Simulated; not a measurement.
## AlF3 (SMILES [F][Al]([F])[F]): methods side by side

The species is AlF3 (4 atoms), meant as a singlet with charge 0. SMILES: `[F][Al]([F])[F]`. Geometry: a GFN2-xTB relaxation, a rough one for these elements and not checked as a minimum.

```xyz
4

Al   -0.0002   -0.0003   -0.0013
F     1.6308   -0.0271    0.0135
F    -0.7915    1.4260   -0.0166
F    -0.8391   -1.3986    0.0044
```

Each level gives the vertical ionisation energy (to the doublet cation) (eV). The values are calculated.

```csv
level,kind,program,value (eV),CPU time (all runs)
HF/STO-3G,Hartree–Fock,unnamed code,8.01,0.64 s
PBE/STO-3G,GGA,unnamed code,7.18,7.3 s
revPBE/STO-3G,GGA,unnamed code,7.10,8.1 s
B3LYP/STO-3G,global hybrid,unnamed code,8.07,6.2 s
r2SCAN0/STO-3G,hybrid meta-GGA,unnamed code,8.53,32 s
BCCD(T)/STO-3G,coupled cluster or CI,unnamed code,7.82,1.8 s
CCSD/STO-3G,coupled cluster or CI,unnamed code,7.87,1.4 s
CCSDT(Q)/STO-3G,coupled cluster or CI,unnamed code,7.74,15 s
```

The values span 7.10 to 8.53 eV. All rows use very small basis sets, so even the best lies far from the true value. Times are those of the runs behind each value, whatever else they computed, on shared processors: orders of magnitude only.

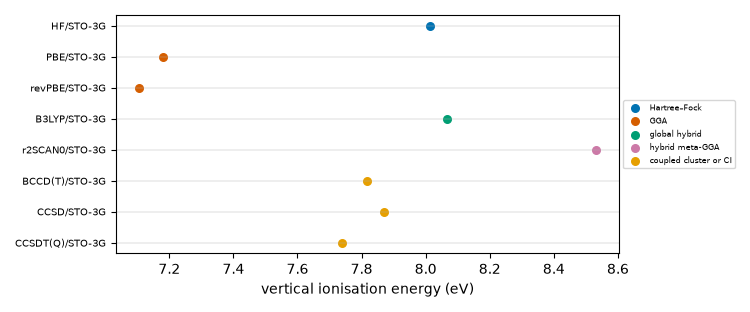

The values of the table, level by level.

Hardware for the timed runs behind this: one thread of Arm Neoverse V1. The hosts were shared, and the program was a development build.
